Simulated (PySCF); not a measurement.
Run report: C₂H₁₃ClOSi₄, NMR shielding calculation

System: C₂H₁₃ClOSi₄.
Method: GIAO B97-2/6-31G* NMR shielding, non-relativistic, gas phase (PySCF 2.14.0).

The geometry comes from this level: GFN2-xTB. Figures and captions count atoms from 1; the log counts them from 0 in places.

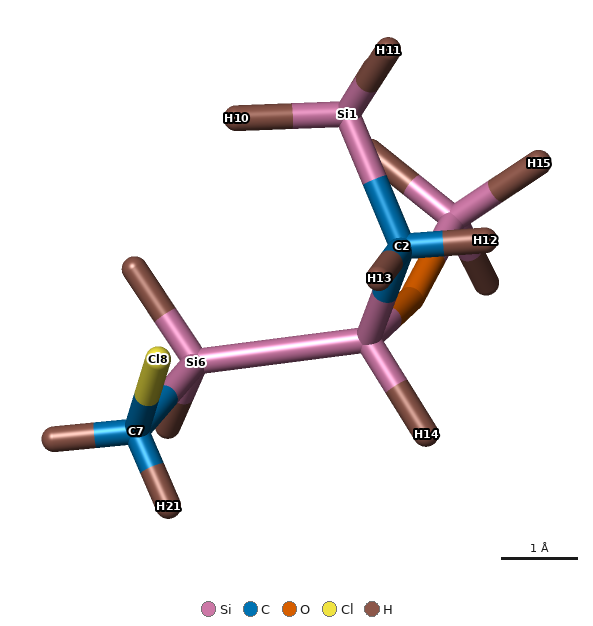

*The input geometry (stick view, seen at a tilt; atoms are numbered from 1 in the order of the input).*

The input
```
{"job": {"xc": "B97-2", "basis": "6-31G*", "kind": "nmr", "pop": false}, "charge": 0, "multiplicity": 1}
Si     2.188870    -0.230900    -1.095647
C      1.617243     0.033013     0.697527
Si    -0.250297    -0.164370     1.016155
O     -0.696610    -1.694704     0.676794
Si    -0.636261    -3.170766     0.021501
Si    -1.628129     1.153034    -0.285017
C     -1.435655     2.996713     0.212501
Cl     0.272692     3.471329     0.013341
H      1.767383    -1.549456    -1.579533
H      1.625150     0.812005    -1.956750
H      3.654757    -0.158925    -1.144008
H      2.155494    -0.666683     1.339506
H      1.921468     1.030692     1.013643
H     -0.494361    -0.085877     2.470084
H      0.671731    -3.758103     0.309716
H     -1.720730    -3.899030     0.673881
H     -0.850781    -3.016312    -1.417148
H     -1.385188     1.134964    -1.737291
H     -3.078422     0.919221    -0.142313
H     -2.016151     3.666699    -0.415632
H     -1.691123     3.194399     1.250859
```

The first line tells a small driver script what to run in PySCF; the rest is the geometry in Å.

Launched with:
```bash
OMP_NUM_THREADS=1 python <driver script> task.json out
```

Log
```
coarse grid: 19440 points
cycle   1  E = -1777.3951255323  dE =  4.033e-01  |g| = 8.180e-01  |ddm| = 4.016e+00
cycle   2  E = -1777.1543400220  dE =  2.408e-01  |g| = 1.353e+00  |ddm| = 1.993e+00
cycle   3  E = -1777.5288563213  dE = -3.745e-01  |g| = 1.261e-01  |ddm| = 1.432e+00
cycle   4  E = -1777.5319428057  dE = -3.086e-03  |g| = 5.875e-02  |ddm| = 1.899e-01
cycle   5  E = -1777.5328588789  dE = -9.161e-04  |g| = 1.213e-02  |ddm| = 6.764e-02
cycle   6  E = -1777.5329050698  dE = -4.619e-05  |g| = 1.714e-03  |ddm| = 1.911e-02
cycle   7  E = -1777.5329059762  dE = -9.064e-07  |g| = 3.645e-04  |ddm| = 2.872e-03
final grid: 162912 points
cycle   8  E = -1777.4307553700  dE = -2.551e-05  |g| = 4.783e-03  |ddm| = 2.545e-02
cycle   9  E = -1777.4307510908  dE =  4.279e-06  |g| = 6.729e-03  |ddm| = 1.227e-02
cycle  10  E = -1777.4307611953  dE = -1.010e-05  |g| = 8.664e-04  |ddm| = 6.715e-03
cycle  11  E = -1777.4307613754  dE = -1.802e-07  |g| = 1.048e-04  |ddm| = 1.083e-03
cycle  12  E = -1777.4307613777  dE = -2.266e-09  |g| = 5.492e-05  |ddm| = 1.925e-04
cycle  13  E = -1777.4307613786  dE = -8.554e-10  |g| = 1.328e-05  |ddm| = 7.071e-05
```

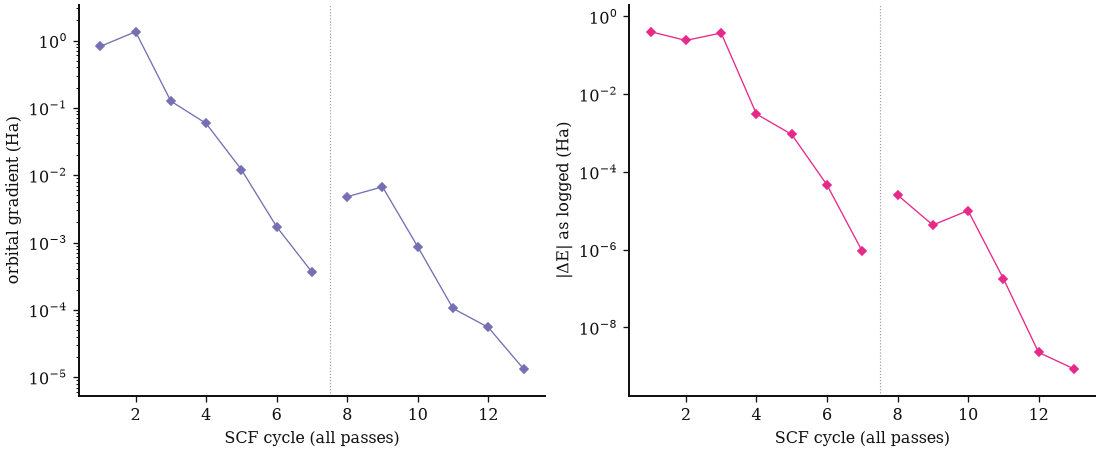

*Convergence of the self-consistent field: orbital gradient and size of the energy change against the SCF cycle. The dotted line marks the change from a coarse to the final integration grid.*

The first 7 cycles use a coarse grid, the final grid takes over at cycle 8, and the field converges after 13 cycles in all.

```
converged SCF energy = -1777.4307613786

GIAO shielding tensors (ppm)
atom      isotropic    diamagn.    paramagn.     s11        s22        s33       span
  0 Si     465.648     883.062    -417.414    446.838    453.972    496.133     49.295
  1 C      195.817     251.368     -55.551    177.910    201.728    207.812     29.902
  2 Si     408.070     880.715    -472.644    364.054    406.501    453.657     89.603
  3 O      323.899     396.554     -72.656    244.406    350.022    377.269    132.863
  4 Si     434.755     881.942    -447.186    403.237    410.100    490.930     87.693
  5 Si     470.510     882.889    -412.379    446.463    459.739    505.328     58.865
  6 C      168.898     250.417     -81.519    146.636    155.079    204.979     58.343
  7 Cl     924.339    1147.898    -223.559    828.043    855.669   1089.305    261.262
  8 H       28.282      32.612      -4.330     24.544     27.776     32.524      7.980
  9 H       28.050      31.760      -3.710     24.172     28.144     31.836      7.664
 10 H       28.254      29.838      -1.584     24.772     25.764     34.227      9.454
 11 H       32.056      30.821       1.236     27.673     29.057     39.439     11.766
 12 H       32.525      30.794       1.731     28.041     29.932     39.601     11.560
 13 H       26.370      30.373      -4.003     22.952     25.153     31.005      8.053
 14 H       27.228      30.357      -3.130     23.505     26.056     32.122      8.618
 15 H       27.301      29.160      -1.859     23.361     25.449     33.093      9.733
 16 H       27.241      31.507      -4.266     23.663     26.064     31.995      8.332
 17 H       28.164      32.425      -4.262     25.703     26.774     32.013      6.310
 18 H       28.323      30.976      -2.653     24.236     26.826     33.905      9.669
 19 H       29.627      28.991       0.636     23.512     28.335     37.035     13.523
 20 H       29.864      29.901      -0.037     24.695     28.300     36.598     11.903
```

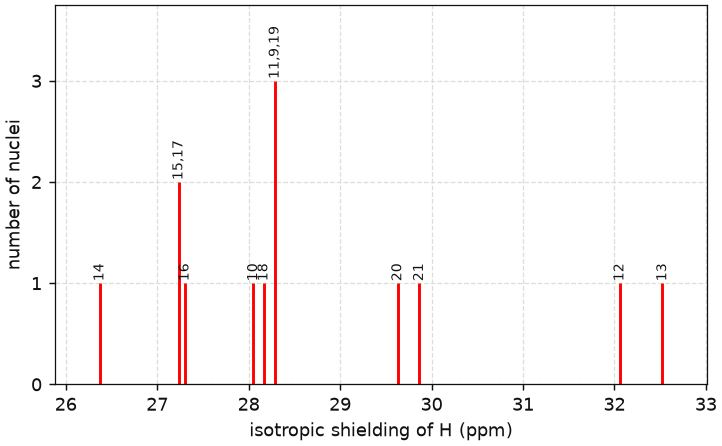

*Isotropic shieldings of the hydrogen nuclei in this fixed geometry, labelled by atom number; shielding grows to the right, so chemical shift grows to the left.*

The least shielded is H14 (26.4 ppm), the most shielded H13 (32.5 ppm).

Results in brief

| quantity | value |
| --- | --- |
| outcome | converged |
| total energy | −1777.430761 hartree |
| HOMO | −7.47 eV |
| LUMO | −0.42 eV |
| dipole moment | 1.07 D |
| isotropic shielding, Si | 408.1 to 470.5 ppm |
| isotropic shielding, C | 168.9 to 195.8 ppm |
| isotropic shielding, O | 323.9 ppm |
| isotropic shielding, Cl | 924.3 ppm |
| isotropic shielding, H | 26.4 to 32.5 ppm |
| hardware | 1 CPU thread, shared host |
| wall time | 30 s |
| peak memory | 0.91 GiB |

Hardware: one thread of Arm Neoverse V2. The machine was shared with other jobs.
